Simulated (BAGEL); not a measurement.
# HF/STO-3G (density fitting with qzvpp-jkfit) run of CH6BNS (SMILES CB(N)S)

What is the vertical ionisation energy of CH6BNS at HF/STO-3G (density fitting with qzvpp-jkfit)? 

The results are computed with BAGEL 1.2.2.

4 further runs of the same task are left out: 1 that didn't finish, 3 set aside as unsound or not needed.

## 1. The system as given

CH6BNS: 10 atoms, total charge 0, spin state singlet. SMILES: `CB(N)S`. The shape is that of a PBE0-D4/def2-TZVP optimisation. This is one conformer, not always the lowest.

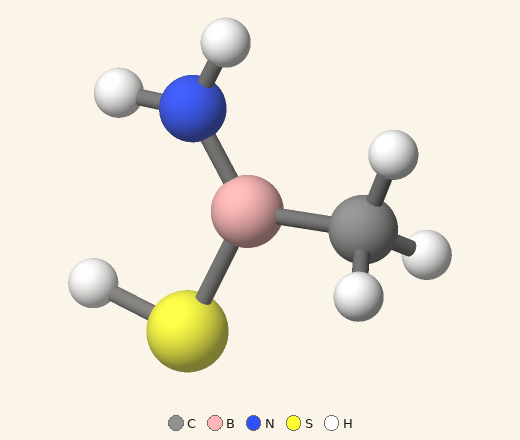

The structure, seen from a chosen angle (carbon grey, boron pink, nitrogen blue, sulfur yellow, hydrogen white).

## 2. The energy at HF/STO-3G (density fitting with qzvpp-jkfit)

hf.json

```json
{ "bagel": [

{
  "title": "molecule",
  "basis": "sto-3g",
  "df_basis": "qzvpp-jkfit",
  "angstrom": "true",
  "geometry": [
    { "atom": "C", "xyz": [   -1.111500,    0.588600,   -0.593000 ] },
    { "atom": "B", "xyz": [    0.213000,   -0.098400,   -0.096700 ] },
    { "atom": "N", "xyz": [    0.460300,   -0.315600,    1.261000 ] },
    { "atom": "S", "xyz": [    1.413000,   -0.599800,   -1.381900 ] },
    { "atom": "H", "xyz": [   -0.893600,    1.492900,   -1.168800 ] },
    { "atom": "H", "xyz": [   -1.774100,    0.868200,    0.230100 ] },
    { "atom": "H", "xyz": [   -1.669900,   -0.074100,   -1.260900 ] },
    { "atom": "H", "xyz": [    1.288600,   -0.750600,    1.627000 ] },
    { "atom": "H", "xyz": [   -0.199100,   -0.039600,    1.968000 ] },
    { "atom": "H", "xyz": [    2.356400,   -1.123000,   -0.581800 ] }
  ]
},
{
  "title": "hf"
},
{
  "title": "print",
  "file": "orbitals.molden",
  "orbitals": "true"
}

]}
```

Launch:

```bash
BAGEL_NUM_THREADS=1 BAGEL hf.json > hf.out
```

Log:

```text
* using 1 threads per process

  ===============================================================
  ===============================================================

  *** Geometry ***

  { "atom" : "C", "xyz" : [     -2.100431,      1.112293,     -1.120608 ] },
  { "atom" : "B", "xyz" : [      0.402512,     -0.185949,     -0.182737 ] },
  { "atom" : "N", "xyz" : [      0.869841,     -0.596398,      2.382945 ] },
  { "atom" : "S", "xyz" : [      2.670183,     -1.133458,     -2.611413 ] },
  { "atom" : "H", "xyz" : [     -1.688659,      2.821172,     -2.208712 ] },
  { "atom" : "H", "xyz" : [     -3.352563,      1.640660,      0.434826 ] },
  { "atom" : "H", "xyz" : [     -3.155654,     -0.140029,     -2.382756 ] },
  { "atom" : "H", "xyz" : [      2.435101,     -1.418428,      3.074584 ] },
  { "atom" : "H", "xyz" : [     -0.376244,     -0.074833,      3.718981 ] },
  { "atom" : "H", "xyz" : [      4.452951,     -2.122162,     -1.099443 ] },

  Number of auxiliary basis functions:      463

  Since a DF basis is specified, we compute 2- and 3-index integrals:
    o Being stored without compression. Storage requirement is 0.003 GB

  Number of basis functions:       30
  Number of electrons      :       40

    * METHOD: MOLECULE                             0.63

  *** RHF ***

  === Nuclear Repulsion ===
   146.4284421842

      * DIIS with orbital gradients will be used.

  === RHF iteration (sto-3g) ===
      0       -512.22294462          0.01111027           0.08
      1       -512.26908250          0.00267454           0.12
      2       -512.27154823          0.00074214           0.16
      3       -512.27177783          0.00012932           0.13
      4       -512.27178655          0.00003899           0.18
      5       -512.27178758          0.00001139           0.14
      6       -512.27178768          0.00000130           0.14
      7       -512.27178768          0.00000030           0.15
      8       -512.27178768          0.00000006           0.08
      9       -512.27178768          0.00000002           0.09
     10       -512.27178768          0.00000001           0.06
    * SCF iteration converged.

    * Permanent dipole moment:
           (   -0.067380,     0.096155,    -0.877803) a.u.

    * METHOD: HF                                   2.03

    * METHOD: PRINT                                0.00

  ===============================================================
```

Run time: 3.9 s. Hardware: 1 thread of Intel Xeon at 2.50GHz (Skylake/Cascade Lake), shared host.

## 3. The doublet cation, same level

hf.json

```json
{ "bagel" : [

{
  "title" : "molecule",
  "basis" : "sto-3g",
  "df_basis" : "qzvpp-jkfit",
  "angstrom" : true,
  "geometry" : [
    { "atom" : "C", "xyz" : [   -1.111500,    0.588600,   -0.593000 ] },
    { "atom" : "B", "xyz" : [    0.213000,   -0.098400,   -0.096700 ] },
    { "atom" : "N", "xyz" : [    0.460300,   -0.315600,    1.261000 ] },
    { "atom" : "S", "xyz" : [    1.413000,   -0.599800,   -1.381900 ] },
    { "atom" : "H", "xyz" : [   -0.893600,    1.492900,   -1.168800 ] },
    { "atom" : "H", "xyz" : [   -1.774100,    0.868200,    0.230100 ] },
    { "atom" : "H", "xyz" : [   -1.669900,   -0.074100,   -1.260900 ] },
    { "atom" : "H", "xyz" : [    1.288600,   -0.750600,    1.627000 ] },
    { "atom" : "H", "xyz" : [   -0.199100,   -0.039600,    1.968000 ] },
    { "atom" : "H", "xyz" : [    2.356400,   -1.123000,   -0.581800 ] }
  ]
},
{ "title" : "uhf", "charge" : 1, "nopen" : 1 },
{ "title" : "print", "file" : "orbitals.molden", "orbitals" : true }

]}
```

Launch:

```bash
BAGEL_NUM_THREADS=1 BAGEL hf.json > hf.out
```

Log:

```text
* using 1 threads per process

  ===============================================================
  ===============================================================

  *** Geometry ***

  { "atom" : "C", "xyz" : [     -2.100431,      1.112293,     -1.120608 ] },
  { "atom" : "B", "xyz" : [      0.402512,     -0.185949,     -0.182737 ] },
  { "atom" : "N", "xyz" : [      0.869841,     -0.596398,      2.382945 ] },
  { "atom" : "S", "xyz" : [      2.670183,     -1.133458,     -2.611413 ] },
  { "atom" : "H", "xyz" : [     -1.688659,      2.821172,     -2.208712 ] },
  { "atom" : "H", "xyz" : [     -3.352563,      1.640660,      0.434826 ] },
  { "atom" : "H", "xyz" : [     -3.155654,     -0.140029,     -2.382756 ] },
  { "atom" : "H", "xyz" : [      2.435101,     -1.418428,      3.074584 ] },
  { "atom" : "H", "xyz" : [     -0.376244,     -0.074833,      3.718981 ] },
  { "atom" : "H", "xyz" : [      4.452951,     -2.122162,     -1.099443 ] },

  Number of auxiliary basis functions:      463

  Since a DF basis is specified, we compute 2- and 3-index integrals:
    o Being stored without compression. Storage requirement is 0.003 GB

  Number of basis functions:       30
  Number of electrons      :       40

    * METHOD: MOLECULE                             1.52

  *** Open-shell HF ***

  === Nuclear Repulsion ===
   146.4284421842

      * DIIS with orbital gradients will be used.

  === UHF iteration (sto-3g) ===
      0       -512.00369727          0.01820600           0.27
      1       -512.04713616          0.00509318           0.17
      2       -512.05328659          0.00227331           0.24
      3       -512.05485081          0.00096963           0.16
      4       -512.05534267          0.00037999           0.35
      5       -512.05544967          0.00010303           0.37
      6       -512.05546905          0.00005783           0.24
      7       -512.05548315          0.00002845           0.15
      8       -512.05549101          0.00001324           0.21
      9       -512.05549485          0.00000722           0.21
     10       -512.05549628          0.00000268           0.17
     11       -512.05549678          0.00000160           0.23
     12       -512.05549698          0.00000038           0.25
     13       -512.05549701          0.00000018           0.21
     14       -512.05549702          0.00000009           0.16
     15       -512.05549702          0.00000003           0.28
     16       -512.05549702          0.00000001           0.30
    * SCF iteration converged.

    * S^2 (UHF) is 0.7734

    * Permanent dipole moment:
           (   -1.267780,     0.650602,    -0.342623) a.u.

    * METHOD: UHF                                  4.60

    * METHOD: PRINT                                0.01

  ===============================================================
```

Wall time 7.8 s (1 thread of Intel Xeon at 2.50GHz (Skylake/Cascade Lake), shared host).

## 4. Results

Level: HF/STO-3G (density fitting with qzvpp-jkfit).

| quantity | value |
| --- | --- |
| singlet CH6BNS: total energy | -512.27179 Eh |
| singlet CH6BNS: dipole moment | 2.25 D |
| singlet CH6BNS: HOMO energy | -7.00 eV |
| singlet CH6BNS: LUMO energy | 9.32 eV |
| singlet CH6BNS: HOMO–LUMO gap | 16.32 eV |
| doublet cation: total energy | -512.05550 Eh |
| doublet cation: ⟨S²⟩ | 0.773 |
| vertical ionisation energy (to the doublet cation) | 5.886 eV |

**Reading.** The vertical ionisation energy comes to 5.89 eV (568 kJ/mol). The negative HOMO energy of the first species, 7.00 eV, lies 1.11 eV above that difference. In a minimal basis such a difference can be off by several eV, whatever the method.
